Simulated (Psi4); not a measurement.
**ClH3OSn (SMILES [OH][SnH2][Cl]), step by step**

Aim: a geometry optimisation (r2SCAN/STO-3G), then vibrational wavenumbers of ClH3OSn. The job is set up through an ASE script.

The calculation is run with Psi4 1.11.

## 1. The system as given

ClH3OSn: 6 atoms, total charge 0, spin state singlet. As SMILES, `[OH][SnH2][Cl]`. The start is not the relaxed shape. The run starts from this shape.

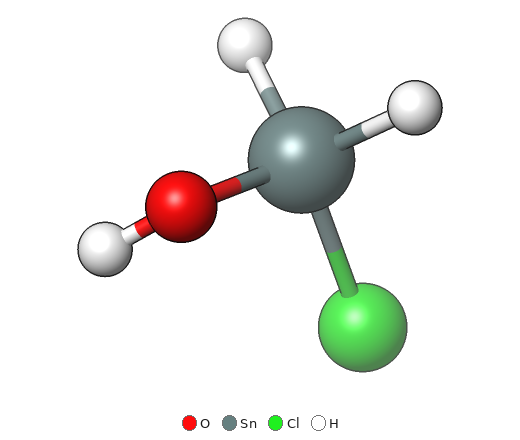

Viewed from a chosen angle; oxygen red, tin teal, chlorine green, hydrogen white.

## 2. A geometry optimisation at r2SCAN/STO-3G (run 1)

File clh3osn.sdf:

```

     RDKit          3D

  6  5  0  0  0  0  0  0  0  0999 V2000
   -1.2840   -0.4739   -0.2105 O   0  0  0  0  0  0  0  0  0  0  0  0
    0.3231    0.3414    0.1657 Sn  0  0  0  0  0  4  0  0  0  0  0  0
    1.8779   -1.2437    0.6377 Cl  0  0  0  0  0  0  0  0  0  0  0  0
   -1.3100   -1.1648   -0.9415 H   0  0  0  0  0  0  0  0  0  0  0  0
    0.9105    1.3061   -1.2257 H   0  0  0  0  0  0  0  0  0  0  0  0
   -0.0471    1.2718    1.5162 H   0  0  0  0  0  0  0  0  0  0  0  0
  2  1  1  0
  3  2  1  0
  4  1  1  0
  5  2  1  0
  6  2  1  0
M  END
$$$$
```

File run_ase.py:

```python
import numpy as np
from ase.calculators.psi4 import Psi4
from ase.io import read
from ase.optimize import BFGS

a = read('clh3osn.sdf')
calc = Psi4(atoms=a, method='r2scan', basis='STO-3G', memory='1600MB', num_threads=1, charge=0, multiplicity=1, label='psi4-calc')
calc.psi4.set_options({'scf_type': 'pk'})
a.calc = calc

opt = BFGS(a)
done = opt.run(fmax=0.02, steps=60)
print('converged:', done)
for s, p in zip(a.symbols, a.positions):
    print(f'{s:2s} {p[0]:12.6f} {p[1]:12.6f} {p[2]:12.6f}')
```

Launch:

```bash
$ python run_ase.py
```

psi4-calc.dat (excerpt; [...] marks lines left out):

```text
[...]
  Running in c1 symmetry.
[...]
  Nuclear repulsion =  379.192367480165728
[...]
  Multiplicity = 1
[...]
  Nalpha       = 39
  Nbeta        = 39
[...]
    Number of basis functions: 44
[...]
   @RKS iter   1: -6496.58518874663605   -2.41143e+00   8.84543e-03 DIIS/ADIIS
[...]
   @RKS iter  10: -6496.70630040483320   -7.27596e-12   3.87391e-09 DIIS
[...]
    Orbital Energies [Eh]
    ---------------------
    Doubly Occupied:
       1A   -1018.529928     2A   -148.907015     3A   -141.550376
       4A   -141.550067     5A   -141.549904     6A    -99.984828
       7A    -27.506179     8A    -24.809164     9A    -24.807814
      10A    -24.807047    11A    -18.655779    12A    -16.880967
      13A    -16.880729    14A    -16.880086    15A    -16.879293
      16A    -16.879177    17A     -9.056481    18A     -6.819233
      19A     -6.806744    20A     -6.806404    21A     -4.060657
      22A     -2.946792    23A     -2.943211    24A     -2.941298
      25A     -0.878706    26A     -0.672240    27A     -0.558215
      28A     -0.553067    29A     -0.538066    30A     -0.535123
      31A     -0.533936    32A     -0.395267    33A     -0.338445
      34A     -0.274105    35A     -0.256928    36A     -0.200846
[...]
  @RKS Final Energy: -6496.70630040483320
   => Energetics <=
    Nuclear Repulsion Energy =            379.1923674801657285
    One-Electron Energy =               -9737.0696839033553260
    Two-Electron Energy =                3060.9407448149318043
    DFT Exchange-Correlation Energy =    -199.7697287965756630
    Empirical Dispersion Energy =           0.0000000000000000
    VV10 Nonlocal Energy =                  0.0000000000000000
    Total Energy =                      -6496.7063004048332004
[...]
 Multipole Moments:
 ------------------------------------------------------------------------------------
     Multipole            Electronic (a.u.)      Nuclear  (a.u.)        Total (a.u.)
 ------------------------------------------------------------------------------------
 L = 1.  Multiply by 2.5417464519 to convert [e a0] to [Debye]
 Dipole X            :         -0.9832297            0.2672878           -0.7159419
 Dipole Y            :          6.1556654           -5.2616849            0.8939806
 Dipole Z            :         -0.2507825           -0.4419272           -0.6927096
 Magnitude           :                                                    1.3385144
[...]
  -Total Gradient:
     Atom            X                  Y                   Z
    ------   -----------------  -----------------  -----------------
       1        0.000119234672     0.000040381859    -0.000312870669
       2       -0.000275182968    -0.000109136738    -0.000065306244
       3        0.000283640322    -0.000253598475     0.000065481418
       4        0.000004300330     0.000014749551    -0.000093919127
       5       -0.000029459017    -0.000057192772     0.000067542809
       6        0.000170706375     0.000040956988    -0.000182185167
[...]
```

The script printed:

```text
Step     Time          Energy          fmax
BFGS:    0 18:31:52  -176783.949379        3.302266
BFGS:    1 18:32:00  -176784.183459        1.538019
BFGS:    2 18:32:08  -176784.290703        1.072821
BFGS:    3 18:32:16  -176784.311265        0.565639
BFGS:    4 18:32:25  -176784.334605        0.623537
BFGS:    5 18:32:33  -176784.354017        0.468040
BFGS:    6 18:32:41  -176784.358488        0.213392
BFGS:    7 18:32:49  -176784.360776        0.208226
BFGS:    8 18:32:58  -176784.366040        0.419042
BFGS:    9 18:33:06  -176784.369684        0.408497
BFGS:   10 18:33:14  -176784.372660        0.258003
BFGS:   11 18:33:22  -176784.373736        0.106881
BFGS:   12 18:33:31  -176784.374241        0.099838
BFGS:   13 18:33:39  -176784.375025        0.150171
BFGS:   14 18:33:47  -176784.376464        0.159530
BFGS:   15 18:33:55  -176784.378178        0.142767
BFGS:   16 18:34:03  -176784.379284        0.085662
BFGS:   17 18:34:11  -176784.379871        0.052986
BFGS:   18 18:34:20  -176784.380149        0.051701
BFGS:   19 18:34:28  -176784.380431        0.074619
BFGS:   20 18:34:36  -176784.380787        0.076816
BFGS:   21 18:34:44  -176784.381184        0.082606
BFGS:   22 18:34:52  -176784.381580        0.087067
BFGS:   23 18:35:00  -176784.381989        0.066154
BFGS:   24 18:35:08  -176784.382336        0.059565
BFGS:   25 18:35:16  -176784.382603        0.038160
BFGS:   26 18:35:24  -176784.382751        0.032453
BFGS:   27 18:35:32  -176784.382918        0.044772
BFGS:   28 18:35:41  -176784.383040        0.047298
BFGS:   29 18:35:49  -176784.383151        0.047533
BFGS:   30 18:35:57  -176784.383134        0.046082
BFGS:   31 18:36:05  -176784.383079        0.035773
BFGS:   32 18:36:13  -176784.383047        0.021536
BFGS:   33 18:36:22  -176784.383027        0.019853
converged: True
O     -1.382381    -0.604761    -0.109317
Sn     0.268480     0.404801     0.176763
Cl     1.923740    -1.189135     0.686296
H     -1.276628    -0.996870    -1.047318
H      0.830760     1.170091    -1.150150
H      0.025484     1.303645     1.509622
```

Run time: 4.7 min. Hardware: 1 thread of Intel Xeon Platinum 8259CL at 2.50GHz (Skylake/Cascade Lake), shared host; peak memory 1 GiB.

Steps, from the record of the run:

```
step  energy from the first frame kept (eV)  largest force (eV/Å)
   0                                 0.0000                3.3023
   2                                -0.3413                1.0728
   4                                -0.3852                0.6235
   6                                -0.4091                0.2134
   8                                -0.4167                0.4190
  10                                -0.4233                0.2580
  12                                -0.4249                0.0998
  14                                -0.4271                0.1595
  16                                -0.4299                0.0857
  18                                -0.4308                0.0517
  20                                -0.4314                0.0768
  22                                -0.4322                0.0871
  24                                -0.4330                0.0596
  26                                -0.4334                0.0325
  28                                -0.4337                0.0473
  30                                -0.4338                0.0461
  32                                -0.4337                0.0215
  33                                -0.4336                0.0199
```

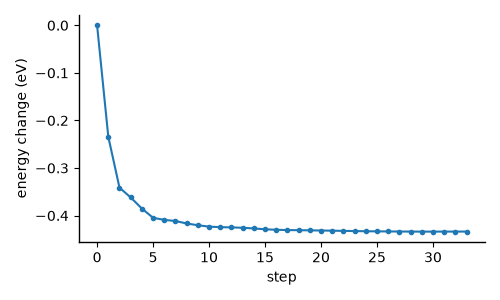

Energy along the run.

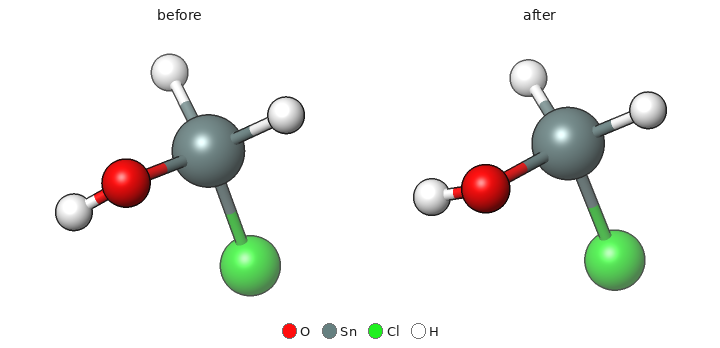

Before and after, at one scale.

After the run. Bond lengths: O1–Sn2 1.956 Å, Sn2–Cl3 2.354 Å, O1–H4 1.022 Å, Sn2–H5 1.632 Å, Sn2–H6 1.626 Å. Angles: O1–Sn2–Cl3 106.0°, O1–Sn2–H5 114.5°, O1–Sn2–H6 106.2°, Cl3–Sn2–H5 104.6°, Cl3–Sn2–H6 107.6°, Sn2–O1–H4 104.2°, H5–Sn2–H6 117.3°.

## 3. The harmonic vibrations at r2SCAN/STO-3G (run 2)

File clh3osn_ase.py:

```python
import numpy as np
from ase.calculators.psi4 import Psi4
from ase import Atoms
from ase.vibrations import Vibrations

mol = Atoms(['O', 'Sn', 'Cl', 'H', 'H', 'H'], positions=[
    [-1.345040, -0.647783, -0.135812],
    [0.305821, 0.361779, 0.150269],
    [1.961081, -1.232158, 0.659801],
    [-1.239287, -1.039892, -1.073813],
    [0.868101, 1.127068, -1.176645],
    [0.062825, 1.260623, 1.483127],
])
calc = Psi4(atoms=mol, method='r2scan', basis='STO-3G', memory='1600MB', num_threads=1, charge=0, multiplicity=1, label='clh3osn')
calc.psi4.set_options({'scf_type': 'pk'})
mol.calc = calc

vib = Vibrations(mol, delta=0.02)
vib.run()
vib.summary()
```

Launch:

```bash
$ python clh3osn_ase.py
```

clh3osn.dat (excerpt; [...] marks lines left out):

```text
[...]
  Running in c1 symmetry.
[...]
  Nuclear repulsion =  379.017396174901023
[...]
  Multiplicity = 1
[...]
  Nalpha       = 39
  Nbeta        = 39
[...]
    Number of basis functions: 44
[...]
   @RKS iter   1: -6496.58443234362585   -2.41699e+00   8.85768e-03 DIIS/ADIIS
[...]
   @RKS iter  10: -6496.70622409596490    0.00000e+00   3.55440e-09 DIIS
[...]
  @RKS Final Energy: -6496.70622409596490
   => Energetics <=
    Nuclear Repulsion Energy =            379.0173961749010232
    One-Electron Energy =               -9736.7839477186589647
    Two-Electron Energy =                3060.8299137804647216
    DFT Exchange-Correlation Energy =    -199.7695863326708263
    Empirical Dispersion Energy =           0.0000000000000000
    VV10 Nonlocal Energy =                  0.0000000000000000
    Total Energy =                      -6496.7062240959648989
[...]
 Multipole Moments:
 ------------------------------------------------------------------------------------
     Multipole            Electronic (a.u.)      Nuclear  (a.u.)        Total (a.u.)
 ------------------------------------------------------------------------------------
 L = 1.  Multiply by 2.5417464519 to convert [e a0] to [Debye]
 Dipole X            :         -0.9842319            0.2672905           -0.7169414
 Dipole Y            :          6.1595672           -5.2616875            0.8978797
 Dipole Z            :         -0.2762435           -0.4212211           -0.6974645
 Magnitude           :                                                    1.3441167
[...]
  -Total Gradient:
     Atom            X                  Y                   Z
    ------   -----------------  -----------------  -----------------
       1        0.000013314099    -0.000068526551    -0.000443644070
       2        0.000402146197    -0.002097435889    -0.004107139800
       3        0.000307314360    -0.000276296396     0.000140989221
       4       -0.000002920422    -0.000036567449    -0.000046002195
       5        0.000033603931    -0.000238628043    -0.000190318653
       6       -0.000513307151     0.002527648061     0.004198199969
[...]
```

The script printed:

```text
---------------------
  #    meV     cm^-1
---------------------
  0    1.9i     15.3i
  1    1.3i     10.4i
  2    0.9i      7.0i
  3    0.7i      5.9i
  4    0.4       3.2
  5    1.0       7.9
  6   18.9     152.1
  7   35.8     289.1
  8   46.8     377.8
  9   55.8     450.2
 10   73.2     590.6
 11   76.8     619.6
 12   88.7     715.1
 13   96.2     775.5
 14  141.1    1137.8
 15  255.4    2060.0
 16  260.5    2100.9
 17  462.4    3729.2
---------------------
Zero-point energy: 0.806 eV
```

It took 5 min on 1 thread of Intel Xeon Platinum 8259CL at 2.50GHz (Skylake/Cascade Lake), shared host; peak memory 1.1 GiB.

## 4. Summary of results

```
                                     quantity           value
run 1, r2SCAN/STO-3G: total energy at the end  -6496.70630 Eh
          run 1, r2SCAN/STO-3G: dipole moment          3.40 D
            run 1, r2SCAN/STO-3G: HOMO energy        -3.51 eV
            run 1, r2SCAN/STO-3G: LUMO energy         3.25 eV
          run 1, r2SCAN/STO-3G: HOMO–LUMO gap         6.77 eV
```

What this shows: The optimisation (run 1, r2SCAN/STO-3G) took 33 steps and changed the energy by -0.434 eV. Relativity is left out although the molecule holds a heavy atom.
